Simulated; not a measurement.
## MoHO2F3: single-point calculation

The run: single-point calculation of MoHO2F3. Method and program: BLYP/def2-SVP, RKS, core potentials def2-SVP.

The geometry comes from this level: PBE0-D4/def2-TZVP.

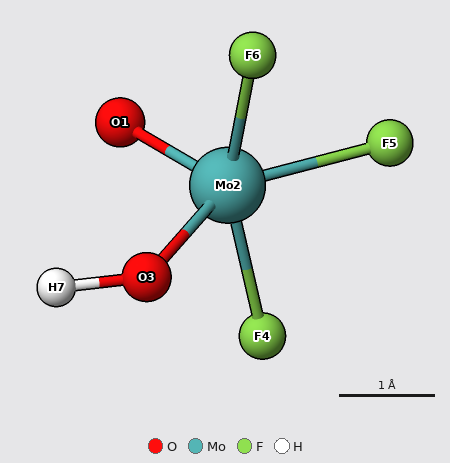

Figure 1. The input geometry (ball-and-stick view, seen at a tilt; atoms are numbered from 1 in the order of the input). Sticks mark near contacts.

## Key numbers

```json
{"quantity": "outcome", "value": "converged"}
{"quantity": "total energy", "value": "−518.599345 hartree"}
{"quantity": "basis functions", "value": "106"}
{"quantity": "SCF solution under orbital rotations", "value": "stable"}
{"quantity": "HOMO", "value": "−8.64 eV"}
{"quantity": "LUMO", "value": "−4.70 eV"}
{"quantity": "hardware", "value": "1 thread of Arm Neoverse V1, 24 GiB of memory available, shared host"}
{"quantity": "wall time", "value": "12 s"}
{"quantity": "peak memory", "value": "0.32 GiB"}
```

## Input file
```yaml
crystal:
  periodic: [false, false, false]
  atoms:
    - symbol: O
      position_ang: [-1.375200, -0.627600, 0.834900]
    - symbol: Mo
      position_ang: [-0.273700, 0.170500, -0.086500]
    - symbol: O
      position_ang: [1.386300, -0.601500, 0.157000]
    - symbol: F
      position_ang: [-0.420900, -0.734000, -1.692900]
    - symbol: F
      position_ang: [-1.066000, 1.543700, -1.033900]
    - symbol: F
      position_ang: [0.232800, 1.536700, 1.052200]
    - symbol: H
      position_ang: [1.578000, -1.355600, 0.723500]
basis:
  gaussian:
    orbitals: def2-SVP
hamiltonian:
  xc: {name: BLYP}
accuracy: high
output: {orbitals: {seedname: orbitals}}
```

Launch command:
```bash
dft run input.yaml --threads 1 --pin off --max-ram 2610MiB --events-out events.jsonl --progress --plain --runs-dir runs
```

## Output
```
Functional definition: BLYP
  name "BLYP"
  parameter beta = 0.0042
  parameter a = 0.04918
  parameter b = 0.132
  parameter c = 0.2533
  parameter d = 0.349
  exchange = b88_x(beta = beta)
  correlation = lyp_c(a = a, b = b, c = c, d = d)
2343 factors; integrals over basis functions are off by at most 8.4e-9 eV
mean field evaluation 1: about -14091.0101 eV, gradient 1.1e2 eV
mean field evaluation 2: about -13771.3418 eV, gradient 3.4e2 eV
mean field evaluation 4: about -14107.7105 eV, gradient 4.6e1 eV
mean field evaluation 8: about -14111.8038 eV, gradient 1.3e0 eV
mean field evaluation 16: about -14111.8070 eV, gradient 3.5e-3 eV
mean field -14111.80702151 eV, -518.5993427142 hartree, gradient 2.8e-8 eV, S^2 0.000000; 0 other end points of the search recorded, 0 dependent functions left out
reference -14111.80707687 eV, -518.5993447485 hartree; 29, 29 occupied and 77, 77 virtual orbitals, 2343 factors
Total energy: -14111.80707687 eV, -518.5993447485 hartree
```

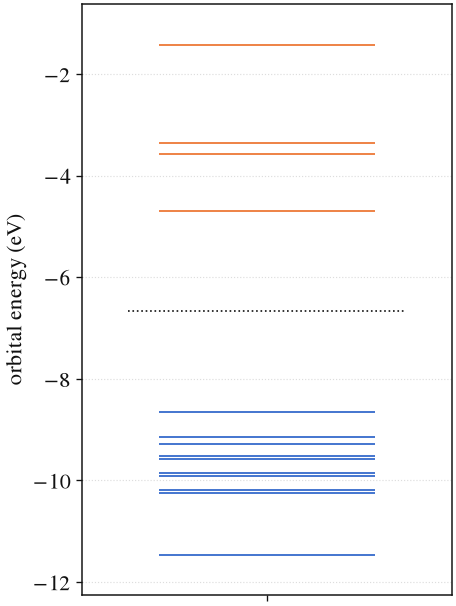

Figure 2. Orbital energies near the frontier; the dotted line parts filled from empty levels, and levels within 0.02 eV of each other stand side by side. Highest filled −8.64 eV, lowest empty −4.70 eV, 3.94 eV apart.
